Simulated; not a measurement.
# Nudged elastic band, with input and output: WHClF$_{5}$

WHClF$_{5}$, multiplicity 2, computed with UKS PBE/def2-SVP.

It belongs to a series of runs on one base structure; here: band between the two ends. Figures and captions count atoms from 1; the log counts them from 0 in places.

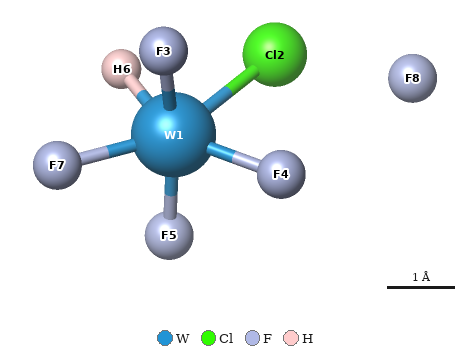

**Figure 1.** The starting structure (ball-and-stick view, seen at a tilt; atoms are numbered from 1 in the order of the input). Sticks mark near contacts. Bond lengths as drawn: Cl–W 2.36 Å, F–W 1.85 to 1.88 Å and H–W 1.72 Å.

**Results in brief**

```tsv
quantity	value
outcome	converged
highest image above the start	0.000 eV
highest image above the end	0.163 eV
hardware	4 threads of AMD EPYC (Zen 3), 24 GiB of memory available, shared host
wall time	5.3 min (CPU time 20 min)
peak memory	0.39 GiB
```

Whether the highest image is a saddle point, and of what order, was not checked.

**Input file**
```yaml
crystal:
  periodic: [false, false, false]
  atoms:
    - { symbol: W, position_ang: [0.0, 0.070354, 0.065839] }
    - { symbol: Cl, position_ang: [0.0, -0.836158, 2.240418] }
    - { symbol: F, position_ang: [1.840397, 0.193621, -0.118704] }
    - { symbol: F, position_ang: [0.0, 1.655206, 1.076787] }
    - { symbol: F, position_ang: [-1.840397, 0.193621, -0.118704] }
    - { symbol: H, position_ang: [0.0, -1.646052, 0.058938] }
    - { symbol: F, position_ang: [0.0, -0.140899, -1.790245] }
    - { symbol: F, position_ang: [0.0, 0.640308, 3.815669] }
magnetization:
  spin_polarized: true
  initial_magnetization: 1
basis:
  gaussian: { orbitals: def2-SVP }
hamiltonian:
  xc: pbe
neb:
  order_check: false
  images: 5
  f_tol: 0.05
  max_iterations: 60
  final_atoms:
    - { symbol: W, position_ang: [-0.12038729, 0.06710282, 0.19075774] }
    - { symbol: Cl, position_ang: [0.08570595, -1.02352315, 2.24793006] }
    - { symbol: F, position_ang: [1.65501125, 0.58534557, 0.42170431] }
    - { symbol: F, position_ang: [-0.79649963, 1.5087857, 1.15993157] }
    - { symbol: F, position_ang: [-1.67435411, 0.3761672, -0.80169143] }
    - { symbol: H, position_ang: [-0.73039167, -1.51880028, 0.1225222] }
    - { symbol: F, position_ang: [0.54699291, -0.44523238, -1.47865205] }
    - { symbol: F, position_ang: [1.0339226, 0.58015551, 3.36749558] }
  initial_path:
    images:
      - { positions_ang: [[0.0, 0.070354, 0.065839], [0.0, -0.836158, 2.240418], [1.840397, 0.193621, -0.118704], [0.0, 1.655206, 1.076787], [-1.840397, 0.193621, -0.118704], [0.0, -1.646052, 0.058938], [0.0, -0.140899, -1.790245], [0.0, 0.640308, 3.815669]] }
      - { positions_ang: [[0.0, 0.05446837, 0.04383587], [0.0, -0.58041175, 2.37302514], [1.843598, 0.13664637, -0.0791928], [0.0, 1.7273316, 0.73920149], [-1.843598, 0.13664637, -0.0791928], [0.0, -1.66279029, 0.01933872], [0.0, -0.06496668, -1.80984869], [0.0, 0.38307701, 4.02283108]] }
      - { positions_ang: [[0.0, 0.03858274, 0.02183273], [0.0, -0.3246655, 2.50563229], [1.846799, 0.07967174, -0.0396816], [0.0, 1.79945719, 0.40161598], [-1.846799, 0.07967174, -0.0396816], [0.0, -1.67952858, -0.02026057], [0.0, 0.01096565, -1.82945238], [0.0, 0.12584603, 4.22999315]] }
      - { positions_ang: [[0.0, 0.02269711, -0.0001704], [0.0, -0.06891926, 2.63823943], [1.85, 0.02269711, -0.0001704], [0.0, 1.87158279, 0.06403046], [-1.85, 0.02269711, -0.0001704], [0.0, -1.69626687, -0.05985985], [0.0, 0.08689797, -1.84905608], [0.0, -0.13138496, 4.43715523]] }
      - { positions_ang: [[-0.0401291, 0.03749901, 0.06347231], [0.02856865, -0.38712055, 2.50813631], [1.78500375, 0.2102466, 0.1404545], [-0.26549988, 1.75065043, 0.42933083], [-1.79145137, 0.14052047, -0.26734408], [-0.24346389, -1.63711134, 0.00093417], [0.18233097, -0.09047881, -1.72558807], [0.34464087, 0.1057952, 4.08060201]] }
      - { positions_ang: [[-0.08025819, 0.05230092, 0.12711503], [0.0571373, -0.70532185, 2.37803319], [1.7200075, 0.39779608, 0.28107941], [-0.53099975, 1.62971806, 0.7946312], [-1.73290274, 0.25834384, -0.53451775], [-0.48692778, -1.57795581, 0.06172818], [0.36466194, -0.2678556, -1.60212006], [0.68928173, 0.34297535, 3.7240488]] }
      - { positions_ang: [[-0.12038729, 0.06710282, 0.19075774], [0.08570595, -1.02352315, 2.24793006], [1.65501125, 0.58534557, 0.42170431], [-0.79649963, 1.5087857, 1.15993157], [-1.67435411, 0.3761672, -0.80169143], [-0.73039167, -1.51880028, 0.1225222], [0.54699291, -0.44523238, -1.47865205], [1.0339226, 0.58015551, 3.36749558]] }
```

Launched with:
```bash
dft run input.yaml --threads 4 --pin off --max-ram 5120MiB --backend cpu --events-out ev --progress --plain --runs-dir out
```

**Log**
```
Engine: dft, x86_64-unknown-linux-gnu
Functional definition: PBE
  parameter kappa = 0.804
  parameter beta = 0.06672455060314922
  exchange = pbe_x(kappa = kappa, mu = beta*pi^2/3)
  correlation = pbe_c(beta = beta)
1300 factors; their error is unknown
mean field evaluation 1: about -27906.6224 eV, gradient 6.0e1 eV
mean field evaluation 2: about -27440.3228 eV, gradient 2.3e2 eV
mean field evaluation 4: about -27919.5661 eV, gradient 1.3e1 eV
mean field evaluation 8: about -27920.5926 eV, gradient 3.5e0 eV
mean field evaluation 16: about -27920.5752 eV, gradient 8.7e-2 eV
mean field evaluation 32: about -27917.5452 eV, gradient 1.7e1 eV
mean field evaluation 64: about -27917.4530 eV, gradient 1.7e0 eV
mean field evaluation 96: about -27917.5109 eV, gradient 8.2e-1 eV
mean field evaluation 128: about -27917.5236 eV, gradient 5.9e0 eV
mean field -27920.57519948 eV, -1026.0622133352 hartree, gradient 3.0e-5 eV, S^2 0.754603; 8 other end points of the search recorded, 0 dependent functions left out
the calculation of the forces begins
reference -27920.57526835 eV, -1026.0622158663 hartree; 39, 38 occupied and 86, 87 virtual orbitals, 1300 factors
1300 factors; their error is unknown
mean field evaluation 160: about -27920.6894 eV, gradient 4.9e0 eV
mean field evaluation 192: about -27918.7952 eV, gradient 8.0e0 eV
mean field -27920.73887120 eV, -1026.0682281599 hartree, gradient 6.2e-5 eV, S^2 0.752568; 5 other end points of the search recorded, 0 dependent functions left out
[... from here on the field's lines of each further geometry are left out, up to the last ...]
NEB iter   1: max|band force component| = 5.407e0 eV/Å  barrier→ = 1.6944 eV  barrier← = 1.8581 eV  Δτ_max = 0.1977 Å  (2050 SCF iters)
NEB iter   2: max|band force component| = 3.029e0 eV/Å  barrier→ = 1.1520 eV  barrier← = 1.3157 eV  Δτ_max = 0.2000 Å  (239 SCF iters)
NEB iter   3: max|band force component| = 1.388e0 eV/Å  barrier→ = 0.8047 eV  barrier← = 0.9684 eV  Δτ_max = 0.2000 Å  (227 SCF iters)
NEB iter   4: max|band force component| = 1.778e0 eV/Å  barrier→ = 0.5615 eV  barrier← = 0.7252 eV  Δτ_max = 0.1013 Å  (235 SCF iters)
NEB iter   5: max|band force component| = 1.404e0 eV/Å  barrier→ = 0.4053 eV  barrier← = 0.5690 eV  Δτ_max = 0.2000 Å  (227 SCF iters)
NEB iter   6: max|band force component| = 1.170e0 eV/Å  barrier→ = 0.2498 eV  barrier← = 0.4135 eV  Δτ_max = 0.1887 Å  (218 SCF iters)
NEB iter   7: max|band force component| = 5.663e-1 eV/Å  barrier→ = 0.0970 eV  barrier← = 0.2607 eV  Δτ_max = 0.2000 Å  (222 SCF iters)
NEB iter   8: max|band force component| = 5.001e-1 eV/Å  barrier→ = 0.0000 eV  barrier← = 0.1637 eV  Δτ_max = 0.1985 Å  (209 SCF iters)
NEB iter   9: max|band force component| = 3.637e-1 eV/Å  barrier→ = -0.0464 eV  barrier← = 0.1173 eV  CI = image 1  Δτ_max = 0.1514 Å  (206 SCF iters)
NEB iter  10: max|band force component| = 3.626e-1 eV/Å  barrier→ = -0.0152 eV  barrier← = 0.1485 eV  CI = image 1  Δτ_max = 0.1155 Å  (209 SCF iters)
NEB iter  11: max|band force component| = 3.246e-1 eV/Å  barrier→ = -0.0070 eV  barrier← = 0.1566 eV  CI = image 1  Δτ_max = 0.0894 Å  (206 SCF iters)
NEB iter  12: max|band force component| = 1.870e-1 eV/Å  barrier→ = -0.0039 eV  barrier← = 0.1598 eV  CI = image 1  Δτ_max = 0.0581 Å  (200 SCF iters)
NEB iter  13: max|band force component| = 8.998e-2 eV/Å  barrier→ = -0.0030 eV  barrier← = 0.1606 eV  CI = image 1  Δτ_max = 0.0494 Å  (203 SCF iters)
NEB iter  14: max|band force component| = 8.156e-2 eV/Å  barrier→ = -0.0016 eV  barrier← = 0.1621 eV  CI = image 1  Δτ_max = 0.0431 Å  (193 SCF iters)
NEB iter  15: max|band force component| = 7.052e-2 eV/Å  barrier→ = -0.0022 eV  barrier← = 0.1614 eV  CI = image 1  Δτ_max = 0.0335 Å  (194 SCF iters)
NEB iter  16: max|band force component| = 4.527e-2 eV/Å  barrier→ = -0.0013 eV  barrier← = 0.1624 eV  CI = image 1  Δτ_max = 0.0321 Å  (193 SCF iters)
NEB iter  17: max|band force component| = 4.420e-2 eV/Å  barrier→ = -0.0010 eV  barrier← = 0.1627 eV  CI = image 1  Δτ_max = 0.0345 Å  (37 SCF iters)
NEB iter  18: max|band force component| = 3.331e-2 eV/Å  barrier→ = -0.0009 eV  barrier← = 0.1628 eV  CI = image 1  Δτ_max = 0.0208 Å  (39 SCF iters)
NEB iter  19: max|band force component| = 2.730e-2 eV/Å  barrier→ = -0.0007 eV  barrier← = 0.1629 eV  CI = image 1  Δτ_max = 0.0230 Å  (503 SCF iters)
NEB iter  20: max|band force component| = 9.146e-2 eV/Å  barrier→ = 0.0000 eV  barrier← = 0.1637 eV  CI = image 1  Δτ_max = 0.0312 Å  (38 SCF iters)
NEB iter  21: max|band force component| = 3.576e-2 eV/Å  barrier→ = -0.0011 eV  barrier← = 0.1626 eV  CI = image 1  Δτ_max = 0.0223 Å  (190 SCF iters)
NEB iter  22: max|band force component| = 9.343e-2 eV/Å  barrier→ = -0.0005 eV  barrier← = 0.1632 eV  CI = image 1  Δτ_max = 0.0198 Å  (37 SCF iters)
the calculation of the forces begins
reference -27920.72677638 eV, -1026.0677836836 hartree; 39, 38 occupied and 86, 87 virtual orbitals, 1300 factors
1300 factors; their error is unknown
mean field evaluation 1696: about -27920.6572 eV, gradient 4.9e-1 eV
mean field evaluation 1728: about -27908.2738 eV, gradient 4.1e1 eV
mean field evaluation 1760: about -27919.0681 eV, gradient 1.4e0 eV
mean field -27920.57543562 eV, -1026.0622220135 hartree, gradient 1.5e-5 eV, S^2 0.754579; 7 other end points of the search recorded, 0 dependent functions left out
the calculation of the forces begins
reference -27920.57550447 eV, -1026.0622245436 hartree; 39, 38 occupied and 86, 87 virtual orbitals, 1300 factors
NEB iter  23: max|band force component| = 2.070e-2 eV/Å  barrier→ = -0.0002 eV  barrier← = 0.1634 eV  CI = image 1  Δτ_max = 0.0000 Å  (883 SCF iters)
```

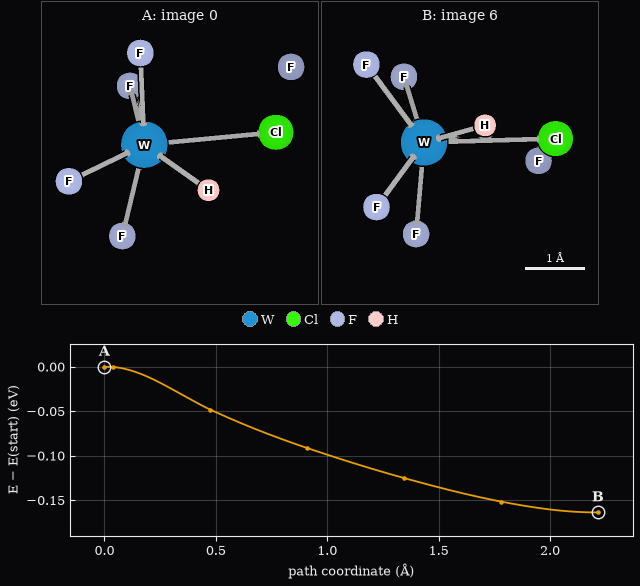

**Figure 2.** Images of the last band (counted from 0; ball-and-stick, seen at a tilt) above the energy along the path; the line is a cubic interpolation that uses the forces. No image lies above both ends; the end is 0.164 eV below the start. The path is 2.22 Å long. The band converged in 23 iterations.

```
Total energy: -27920.57550447 eV, -1026.0622245436 hartree
Atom 0 at     0.002697     0.069589     0.064407 Å, force     0.013130    -0.007273     0.011059 eV/Å
Atom 1 at    -0.011921    -0.832506     2.240844 Å, force     0.007016     0.002257     0.005471 eV/Å
Atom 2 at     1.845175     0.179835    -0.101885 Å, force     0.008080     0.000805    -0.003437 eV/Å
Atom 3 at    -0.003865     1.653432     1.077347 Å, force    -0.011289     0.008833    -0.006704 eV/Å
Atom 4 at    -1.834070     0.210490    -0.138942 Å, force    -0.010182     0.003996    -0.003358 eV/Å
Atom 5 at    -0.031492    -1.647230     0.062272 Å, force    -0.011148     0.002224     0.005413 eV/Å
Atom 6 at     0.020238    -0.148883    -1.790817 Å, force     0.003841     0.000707     0.001484 eV/Å
Atom 7 at     0.013239     0.645274     3.816773 Å, force     0.000553    -0.011549    -0.009927 eV/Å
Dipole moment:    -0.000688    -0.238112    -0.579463 e Å
this run last wrote the band of iteration 23 to [file]; this run last wrote the band within `neb.f_tol` of iteration 21 to [file]
```

**The last band as extended XYZ (Å, eV, eV/Å)**
```
8
Properties=species:S:1:pos:R:3:forces:R:3 image=0 energy=-27920.57520
W     0.0000    0.0704    0.0658    0.0000   0.0065  -0.0190
Cl    0.0000   -0.8362    2.2404    0.0000   0.0097  -0.0029
F     1.8404    0.1936   -0.1187   -0.0048   0.0002   0.0008
F     0.0000    1.6552    1.0768    0.0000   0.0083   0.0122
F    -1.8404    0.1936   -0.1187    0.0048   0.0002   0.0008
H     0.0000   -1.6461    0.0589    0.0000  -0.0156   0.0087
F     0.0000   -0.1409   -1.7902    0.0000  -0.0016   0.0040
F     0.0000    0.6403    3.8157    0.0000  -0.0077  -0.0048
8
Properties=species:S:1:pos:R:3:forces:R:3 image=1 energy=-27920.57544
W     0.0027    0.0696    0.0644    0.0131  -0.0073   0.0111
Cl   -0.0119   -0.8325    2.2408    0.0070   0.0023   0.0055
F     1.8452    0.1798   -0.1019    0.0081   0.0008  -0.0034
F    -0.0039    1.6534    1.0773   -0.0113   0.0088  -0.0067
F    -1.8341    0.2105   -0.1389   -0.0102   0.0040  -0.0034
H    -0.0315   -1.6472    0.0623   -0.0111   0.0022   0.0054
F     0.0202   -0.1489   -1.7908    0.0038   0.0007   0.0015
F     0.0132    0.6453    3.8168    0.0006  -0.0115  -0.0099
8
Properties=species:S:1:pos:R:3:forces:R:3 image=2 energy=-27920.62322
W     0.0384    0.0593    0.0834   -0.0056   0.0183  -0.0110
Cl    0.1359   -0.8401    2.2472    0.0601  -0.0203   0.0050
F     1.8911    0.1794   -0.0183   -0.0060   0.0169   0.0294
F    -0.1446    1.6616    1.0420   -0.0453   0.0090  -0.0043
F    -1.7808    0.2712   -0.2557    0.0281   0.0003  -0.0281
H    -0.3443   -1.6084    0.1026   -0.0836   0.0051   0.0067
F     0.1696   -0.2169   -1.7585    0.0298  -0.0214   0.0038
F     0.0346    0.6239    3.7873    0.0226  -0.0079  -0.0015
8
Properties=species:S:1:pos:R:3:forces:R:3 image=3 energy=-27920.66649
W     0.0160    0.0572    0.1045   -0.0158  -0.0182  -0.0091
Cl    0.1645   -0.8950    2.2352    0.0136   0.0009   0.0082
F     1.8632    0.3011    0.1004    0.0001   0.0211   0.0217
F    -0.3087    1.6332    1.0591   -0.0344   0.0154   0.0117
F    -1.7476    0.3226   -0.4454    0.0063   0.0105  -0.0348
H    -0.5062   -1.5666    0.1084   -0.0348   0.0062   0.0067
F     0.3132   -0.3099   -1.7027    0.0247  -0.0194   0.0096
F     0.2057    0.5874    3.7704    0.0403  -0.0166  -0.0140
8
Properties=species:S:1:pos:R:3:forces:R:3 image=4 energy=-27920.70024
W    -0.0352    0.0542    0.1258   -0.0123  -0.0036   0.0002
Cl    0.1781   -0.9241    2.2342   -0.0018  -0.0097   0.0045
F     1.7909    0.4303    0.1813   -0.0055   0.0150   0.0206
F    -0.4886    1.5964    1.0781   -0.0257   0.0048   0.0098
F    -1.7440    0.3184   -0.5810    0.0035   0.0060  -0.0278
H    -0.5927   -1.5551    0.1327   -0.0184   0.0036  -0.0006
F     0.3872   -0.3925   -1.6387    0.0198  -0.0152   0.0043
F     0.5043    0.6024    3.6976    0.0403  -0.0010  -0.0111
8
Properties=species:S:1:pos:R:3:forces:R:3 image=5 energy=-27920.72671
W    -0.0772    0.0608    0.1546   -0.0050   0.0038   0.0060
Cl    0.1241   -0.9808    2.2327   -0.0066  -0.0069   0.0019
F     1.7272    0.5095    0.3084   -0.0057   0.0066   0.0161
F    -0.6399    1.5551    1.1207   -0.0163  -0.0049   0.0000
F    -1.7045    0.3619   -0.7134    0.0017   0.0038  -0.0166
H    -0.6769   -1.5313    0.1177   -0.0084   0.0021  -0.0007
F     0.4814   -0.4250   -1.5619    0.0111  -0.0052   0.0080
F     0.7659    0.5798    3.5712    0.0292   0.0007  -0.0148
8
Properties=species:S:1:pos:R:3:forces:R:3 image=6 energy=-27920.73887
W    -0.1204    0.0671    0.1908   -0.0074  -0.0314   0.0229
Cl    0.0857   -1.0235    2.2479    0.0069   0.0204  -0.0108
F     1.6550    0.5853    0.4217    0.0074   0.0018  -0.0010
F    -0.7965    1.5088    1.1599   -0.0043   0.0053   0.0031
F    -1.6744    0.3762   -0.8017   -0.0050   0.0068  -0.0014
H    -0.7304   -1.5188    0.1225   -0.0010   0.0029  -0.0084
F     0.5470   -0.4452   -1.4787    0.0061  -0.0017  -0.0039
F     1.0339    0.5802    3.3675   -0.0027  -0.0041  -0.0005
```
